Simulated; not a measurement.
# C4H10AlF: molecular dynamics, part 2 of 2

Aim: follow the molecule's vibrations and see whether its bonds hold. The start is relaxed first. Runs: 250 steps of 0.5 fs at constant energy (fourth-order Milne integrator), with velocities drawn for 200 K; 250 steps of 0.5 fs at constant energy, with velocities drawn for 1000 K. SMILES of the start: [CH3][AlH][CH](C)CF.

RKS PBE0/STO-3G. Earlier steps stand in the parts before.

## Step 8: Run 2

250 steps of 0.5 fs at constant energy, with velocities drawn for 1000 K, starting from the last frame of an earlier run, with new velocities.

input.yaml

```yaml
crystal:
  periodic: [false, false, false]
  atoms:
    - { symbol: C, position_ang: [-0.325447, -1.859662, -1.537809] }
    - { symbol: Al, position_ang: [-0.608218, -1.330075, 0.297268] }
    - { symbol: C, position_ang: [-0.037629, 0.464103, 0.963101] }
    - { symbol: C, position_ang: [1.464483, 0.749488, 0.7887] }
    - { symbol: C, position_ang: [-0.816019, 1.522655, 0.175401] }
    - { symbol: F, position_ang: [-0.473256, 2.845506, 0.476079] }
    - { symbol: H, position_ang: [-0.940498, -2.699664, -1.904644] }
    - { symbol: H, position_ang: [-0.509752, -1.027889, -2.225097] }
    - { symbol: H, position_ang: [0.711015, -2.136934, -1.638032] }
    - { symbol: H, position_ang: [-1.277454, -2.205944, 1.324312] }
    - { symbol: H, position_ang: [-0.278995, 0.603042, 2.028974] }
    - { symbol: H, position_ang: [2.052697, -0.0273, 1.287971] }
    - { symbol: H, position_ang: [1.790353, 1.733536, 1.151179] }
    - { symbol: H, position_ang: [1.695898, 0.686109, -0.296732] }
    - { symbol: H, position_ang: [-0.637104, 1.320183, -0.916471] }
    - { symbol: H, position_ang: [-1.930571, 1.401404, 0.298321] }
basis:
  gaussian: { orbitals: STO-3G }
hamiltonian:
  xc: pbe0
md:
  timestep: 0.5
  n_steps: 250
  ensemble: nve
  temperature: 1000.0
  initial_velocities: maxwell_boltzmann
  seed: 534075
scf:
  lower_state_search: "off"
```

Started as:

```console
$ dft run input.yaml --threads 1 --pin off --max-ram 2048MiB --backend cpu --events-out ev --progress --plain --runs-dir out
```

Standard output, shortened:

```text
Warning: RAYON_NUM_THREADS=1 ignored (pool sized by the plan → 1); use --threads N
[...]
Functional definition: PBE0
[...]
646 factors; integrals over basis functions are off by at most 2.4e-5 eV
[...]
mean field -13445.20296548 eV, -494.1020954956 hartree, gradient 9.3e-6 eV, S^2 0.000000; 0 other end points of the search recorded, 0 dependent functions left out
[...]
reference -13445.20298594 eV, -494.1020962474 hartree; 28, 28 occupied and 16, 16 virtual orbitals, 646 factors
md step     0: t =     0.00 fs  T =  1000.0 K  F+E_penalty+E_count = -13445.20296548 eV  E_kin = 1.809640 eV  conserved = -13443.39332550 eV  (13 SCF iters)
[...]
md step    18: t =     9.00 fs  T =   689.1 K  F+E_penalty+E_count = -13444.63759808 eV  E_kin = 1.246950 eV  conserved = -13443.39064789 eV  (17 SCF iters)
[...]
md step    36: t =    18.00 fs  T =   445.5 K  F+E_penalty+E_count = -13444.19376423 eV  E_kin = 0.806107 eV  conserved = -13443.38765725 eV  (17 SCF iters)
[...]
md step    54: t =    27.00 fs  T =   640.4 K  F+E_penalty+E_count = -13444.54674672 eV  E_kin = 1.158859 eV  conserved = -13443.38788737 eV  (18 SCF iters)
[...]
md step    71: t =    35.50 fs  T =   523.7 K  F+E_penalty+E_count = -13444.33459441 eV  E_kin = 0.947639 eV  conserved = -13443.38695528 eV  (17 SCF iters)
md step    72: t =    36.00 fs  T =   539.3 K  F+E_penalty+E_count = -13444.36241205 eV  E_kin = 0.975956 eV  conserved = -13443.38645595 eV  (17 SCF iters)
```

## Step 9: The output, continued: dynamics from the last frame of an earlier run

The log, continued, shortened:

```text
md step    73: t =    36.50 fs  T =   571.3 K  F+E_penalty+E_count = -13444.42046060 eV  E_kin = 1.033801 eV  conserved = -13443.38665967 eV  (17 SCF iters)
[...]
md step    98: t =    49.00 fs  T =   465.0 K  F+E_penalty+E_count = -13444.23022400 eV  E_kin = 0.841438 eV  conserved = -13443.38878559 eV  (18 SCF iters)
[...]
md step   123: t =    61.50 fs  T =   413.8 K  F+E_penalty+E_count = -13444.13761839 eV  E_kin = 0.748765 eV  conserved = -13443.38885348 eV  (18 SCF iters)
[...]
md step   148: t =    74.00 fs  T =   434.7 K  F+E_penalty+E_count = -13444.17328550 eV  E_kin = 0.786590 eV  conserved = -13443.38669550 eV  (18 SCF iters)
[...]
md step   171: t =    85.50 fs  T =   581.7 K  F+E_penalty+E_count = -13444.44310260 eV  E_kin = 1.052632 eV  conserved = -13443.39047097 eV  (18 SCF iters)
md step   172: t =    86.00 fs  T =   591.9 K  F+E_penalty+E_count = -13444.46200099 eV  E_kin = 1.071081 eV  conserved = -13443.39091969 eV  (18 SCF iters)
```

## Step 10: The output, continued: dynamics from the last frame of an earlier run

The log, continued, shortened:

```text
md step   173: t =    86.50 fs  T =   580.8 K  F+E_penalty+E_count = -13444.44158110 eV  E_kin = 1.050961 eV  conserved = -13443.39061966 eV  (18 SCF iters)
[...]
md step   192: t =    96.00 fs  T =   739.0 K  F+E_penalty+E_count = -13444.72794691 eV  E_kin = 1.337397 eV  conserved = -13443.39054985 eV  (17 SCF iters)
[...]
md step   211: t =   105.50 fs  T =   611.2 K  F+E_penalty+E_count = -13444.49686806 eV  E_kin = 1.106015 eV  conserved = -13443.39085277 eV  (18 SCF iters)
[...]
md step   230: t =   115.00 fs  T =   559.2 K  F+E_penalty+E_count = -13444.40310357 eV  E_kin = 1.011995 eV  conserved = -13443.39110809 eV  (17 SCF iters)
[...]
md step   249: t =   124.50 fs  T =   680.7 K  F+E_penalty+E_count = -13444.62352352 eV  E_kin = 1.231781 eV  conserved = -13443.39174282 eV  (17 SCF iters)
[...]
Atom 8 at    -0.304362    -2.464594    -1.840586 Å, force    -0.024212    -1.873892    -0.161078 eV/Å
Atom 9 at    -1.067114    -2.641075     0.985145 Å, force     0.486240     0.945747     0.042087 eV/Å
Atom 10 at    -0.319260     0.430604     2.269384 Å, force    -0.233626     0.748311     0.900642 eV/Å
Atom 11 at     2.141049    -0.118988     1.014929 Å, force    -1.009857     0.471388     0.397583 eV/Å
Atom 12 at     1.714716     1.591218     1.290785 Å, force     0.434159     0.623329     0.497164 eV/Å
Atom 13 at     1.472628     0.865170    -0.258320 Å, force    -0.329836     0.034096    -0.246815 eV/Å
Atom 14 at    -0.942959     0.984215    -0.798918 Å, force    -0.011794     0.168545     0.751534 eV/Å
Atom 15 at    -2.046889     1.526172     0.509737 Å, force     0.116221    -0.151532     0.368761 eV/Å
Dipole moment:    -0.017699    -0.254198     0.115839 e Å
Checks for a lower state left out: stability, starts, cluster_reference, orbital_swaps, neighbouring_geometries, increment
```

Run time: 19 min. Hardware: 1 thread of Arm Neoverse N1, shared host; peak memory 0.099 GiB.

## Step 11: What the atoms did

One step in 10; energies are changes from step 0:

```csv
time (fs),T (K),potential energy change (meV/atom),total energy change (meV/atom)
0.0,1000,0.0,0.00
5.0,549,51.3,0.28
10.0,754,28.0,0.14
15.0,618,43.5,0.24
20.0,474,59.7,0.22
25.0,625,42.6,0.25
30.0,562,49.9,0.32
35.0,520,54.6,0.35
40.0,678,36.7,0.31
45.0,471,60.2,0.38
50.0,409,67.3,0.44
55.0,464,60.9,0.36
60.0,405,67.7,0.38
65.0,560,50.1,0.33
70.0,529,53.6,0.36
75.0,479,59.3,0.33
80.0,530,53.4,0.23
85.0,554,50.7,0.24
90.0,416,66.4,0.31
95.0,707,33.3,0.15
100.0,640,40.9,0.20
105.0,601,45.3,0.15
110.0,577,48.1,0.25
115.0,559,50.0,0.14
120.0,422,65.6,0.30
125.0,674,37.0,0.15
```

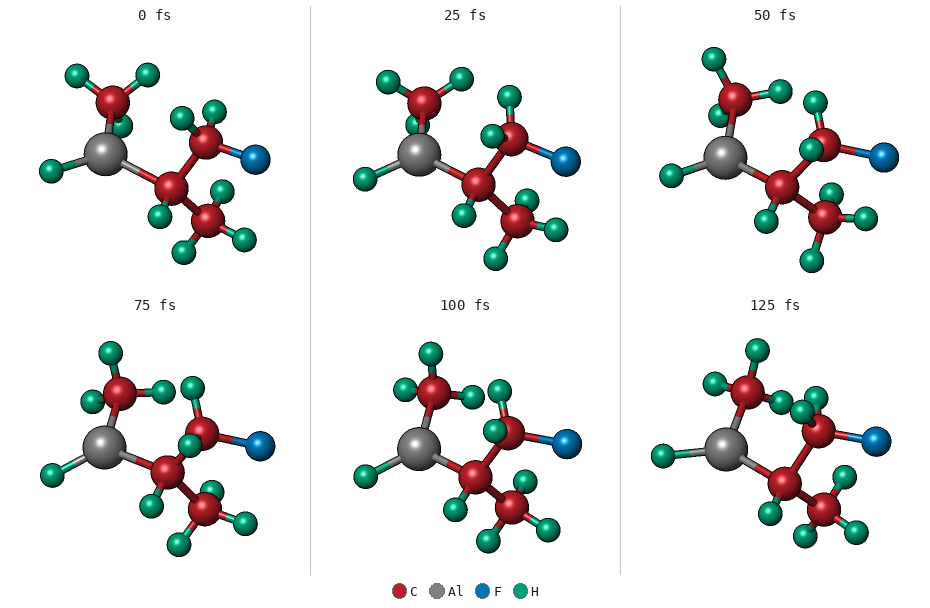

The system at six times, viewed from a free direction. Sticks join atoms within a bonding distance in each frame.

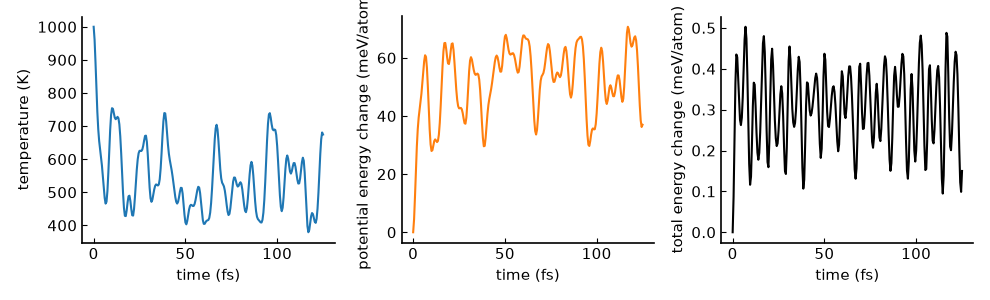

Time series of the run, each on its own scale.

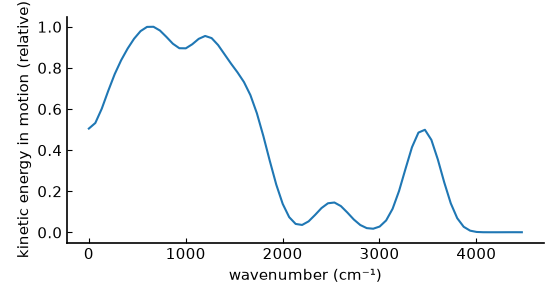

Power spectrum of the mass-weighted velocities; a run of 125 fs resolves no finer than about 530 cm⁻¹.

Maxima of the velocity power spectrum (cm⁻¹, relative height; resolution about 530 cm⁻¹): 670 (100), 1200 (96), 2540 (15), 3470 (50).

## Step 12: Positions and forces

Extended XYZ, with forces in eV/Å:

```xyz
16
time_fs=21.0 T=431 dE=1.0370
C    -0.302   -1.825   -1.498   -4.098    0.495   -1.233
Al   -0.544   -1.242    0.259    0.108   -2.992   -0.557
C    -0.146    0.361    0.915    1.048    5.132    1.255
C     1.431    0.769    0.816   -0.857   -1.645    0.902
C    -1.060    1.494    0.256    1.406    2.703    1.255
F    -0.298    2.768    0.409   -1.857   -2.207   -1.007
H    -1.179   -2.562   -1.670    1.863    1.288   -0.213
H    -0.248   -1.113   -2.343   -0.546   -0.096    0.556
H     0.581   -2.348   -1.579    2.561   -2.049   -0.007
H    -0.805   -2.287    1.256   -0.434   -0.639    0.412
H    -0.400    0.505    1.995    0.448   -0.553   -0.576
H     1.960    0.103    1.567   -0.438    1.014   -0.726
H     1.576    1.834    1.090   -0.092   -0.462   -0.166
H     1.920    0.559   -0.159   -0.566    0.265    0.199
H    -1.420    1.305   -0.790    0.841    0.246   -0.004
H    -2.017    1.663    0.833    0.613   -0.501   -0.090
16
time_fs=41.5 T=597 dE=0.7342
C    -0.320   -1.857   -1.613   -0.536    2.494   -0.738
Al   -0.477   -1.378    0.274   -1.200   -0.310    0.494
C    -0.206    0.449    1.047   -0.434    0.327    0.627
C     1.300    0.800    0.826    1.393   -1.631    1.365
C    -1.043    1.612    0.429   -0.285    1.932   -1.213
F    -0.249    2.814    0.275   -0.909   -1.238    0.128
H    -1.232   -2.329   -2.091    1.097    0.763    0.714
H     0.034   -0.984   -2.244   -1.375   -0.547    0.680
H     0.508   -2.479   -1.824    1.125   -1.942    0.291
H    -1.041   -2.525    1.162    0.595    0.915   -0.438
H    -0.447    0.599    2.144    0.697   -0.996   -0.907
H     1.857    0.215    1.631   -0.346    1.164   -0.932
H     1.571    1.886    0.879   -0.493   -0.897    0.008
H     1.684    0.366   -0.119   -0.184    0.569    0.007
H    -1.444    1.333   -0.573    0.182    0.102   -0.213
H    -1.964    1.930    1.006    0.674   -0.705    0.126
16
time_fs=62.5 T=416 dE=1.0618
C    -0.275   -1.731   -1.559    1.943   -1.671   -1.652
Al   -0.484   -1.439    0.282    0.831    2.266   -0.414
C    -0.202    0.356    0.991   -3.194    0.762    1.753
C     1.236    0.721    0.859    2.992    1.837   -0.797
C    -0.980    1.710    0.494   -2.651   -1.810   -1.482
F    -0.274    2.847    0.184    1.819    0.807    0.707
H    -1.285   -1.961   -1.893   -0.248    0.186   -0.848
H     0.232   -1.018   -2.235   -1.115    0.788    0.683
H     0.350   -2.619   -1.883   -1.094    0.302    1.226
H    -0.649   -2.495    1.246   -0.339   -1.194    0.887
H    -0.561    0.338    2.062    1.083   -0.196   -0.645
H     2.011    0.350    1.578   -1.020   -0.043   -0.268
H     1.239    1.860    0.894    0.655   -1.301   -0.120
H     1.592    0.443   -0.170   -0.030    0.337    0.835
H    -1.484    1.489   -0.481   -0.355   -0.518    0.131
H    -1.830    2.008    1.185    0.724   -0.551    0.005
16
time_fs=83.5 T=452 dE=0.9984
C    -0.312   -1.645   -1.557    3.296   -3.142   -0.096
Al   -0.473   -1.363    0.326   -0.098   -0.963    0.533
C    -0.191    0.457    0.952   -2.023   -1.040    0.475
C     1.362    0.666    0.834    0.307    1.624   -0.159
C    -1.167    1.655    0.423    1.372   -0.423   -0.075
F    -0.270    2.693    0.191   -0.212    1.352   -0.222
H    -1.125   -1.626   -2.241   -1.246    0.407   -0.614
H     0.463   -0.991   -1.905    0.031    1.804   -0.468
H     0.292   -2.599   -1.869   -1.953    1.117    1.343
H    -0.514   -2.596    1.306   -0.063    1.277   -0.833
H    -0.458    0.499    2.035    0.812   -0.316   -0.390
H     1.873    0.047    1.577   -0.105   -0.320    0.195
H     1.606    1.727    1.135   -0.046   -0.965   -0.700
H     1.870    0.431   -0.154   -1.086    0.471    0.920
H    -1.791    1.520   -0.514    0.535   -0.645    0.399
H    -1.909    1.927    1.234    0.479   -0.240   -0.307
16
time_fs=104.0 T=528 dE=0.8593
C    -0.273   -1.551   -1.530   -0.556   -3.205   -0.729
Al   -0.464   -1.288    0.324    0.371    0.297    0.013
C    -0.221    0.422    1.130    1.534   -1.409   -1.779
C     1.283    0.666    0.788    1.358   -0.822    1.273
C    -1.014    1.432    0.380   -1.377    4.240   -0.728
F    -0.302    2.717    0.146   -1.296   -2.372    0.551
H    -1.238   -1.282   -1.946   -0.345    0.384   -0.545
H     0.481   -1.087   -2.103    1.128    1.827   -0.463
H    -0.116   -2.613   -1.915   -0.591    1.060    1.343
H    -0.823   -2.332    1.258   -0.350   -1.212    0.625
H    -0.454    0.360    2.197    0.494    0.646    0.095
H     1.820   -0.145    1.302    0.487    0.024    0.008
H     1.706    1.590    1.225   -0.350    0.012   -0.352
H     1.621    0.588   -0.280   -1.013    0.316    0.703
H    -1.420    1.119   -0.622    0.541   -0.082    0.296
H    -1.921    1.645    0.998   -0.037    0.295   -0.310
16
time_fs=125.0 T=674 dE=0.5916
C    -0.319   -1.451   -1.538   -0.099    1.216   -0.603
Al   -0.504   -1.336    0.376   -0.780   -0.309   -0.103
C    -0.147    0.407    1.209    0.859   -1.067   -3.706
C     1.377    0.683    0.816   -0.161   -0.870    0.264
C    -0.967    1.415    0.252    0.908    0.538   -0.085
F    -0.378    2.718    0.148   -0.524   -1.008    0.463
H    -1.114   -1.031   -2.199    0.372    0.145    0.937
H     0.622   -1.071   -1.955   -0.002    0.390    0.284
H    -0.304   -2.465   -1.841   -0.024   -1.874   -0.161
H    -1.067   -2.641    0.985    0.486    0.946    0.042
H    -0.319    0.431    2.269   -0.234    0.748    0.901
H     2.141   -0.119    1.015   -1.010    0.471    0.398
H     1.715    1.591    1.291    0.434    0.623    0.497
H     1.473    0.865   -0.258   -0.330    0.034   -0.247
H    -0.943    0.984   -0.799   -0.012    0.169    0.751
H    -2.047    1.526    0.510    0.116   -0.151    0.369
```

On run 2: The temperature starts at 1000 K and averages 533 K in the second half, where it ranges from 379 to 739 K. The total energy strays from its start by at most 0.50 meV/atom, 0.8 % of the mean kinetic energy, so a step of 0.5 fs is short enough over this time. The bonds all hold.

## Step 13: Outcome

The summary covers parts 1 to 2.

| quantity | value |
| --- | --- |
| relaxation of the start | 4 moves, 0.759 eV lower |
| run 1: length | 250 steps of 0.5 fs |
| run 1: temperature, first and last step | 200 and 98 K |
| run 1: temperature, second half | mean 106 K, from 63 to 146 K |
| run 1: potential energy, second half | +11 meV/atom from this run's first step |
| run 1: largest change of the total energy | 0.01 meV/atom |
| run 1: bonds formed or broken | 0 |
| run 2: length | 250 steps of 0.5 fs |
| run 2: temperature, first and last step | 1000 and 674 K |
| run 2: temperature, second half | mean 533 K, from 379 to 739 K |
| run 2: potential energy, second half | +53 meV/atom from this run's first step |
| run 2: largest change of the total energy | 0.50 meV/atom |
| run 2: bonds formed or broken | 0 |

What this shows: Mean temperatures of the second halves: 106 K, 533 K. No bond formed or broke in any run. Averages from a run of 125 fs with 16 atoms are rough. The nuclei move classically, without zero-point motion, which matters most for hydrogen. The basis is very small, so the numbers are rough.
